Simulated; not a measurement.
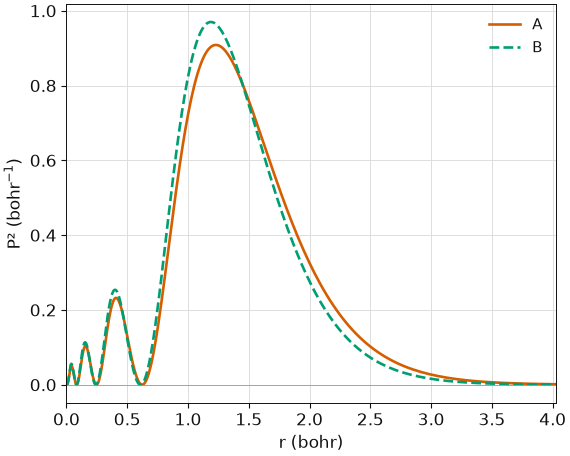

Two nuclei with the same 68 electrons, [Xe] 4f14, were computed: Lu³⁺; Yb²⁺. All numbers are computed, not measured: scalar-relativistic Kohn-Sham, LB94 model potential, spin-polarised, spherical densities, finite nucleus (the in-house radial solver).

The plot shows P² of the 5p down orbital in both runs (large components where relativistic).

Question: Assign A and B.

Answer: A is Yb²⁺ (⟨r⟩ = 1.44 bohr, eigenvalue −49.7 eV); B is Lu³⁺ (⟨r⟩ = 1.37 bohr, eigenvalue −66.4 eV). The larger nuclear charge pulls the orbital in.

Of two timed runs behind this, the shorter took 16 s of wall time and the longer 18 s, on one thread (processor not recorded).
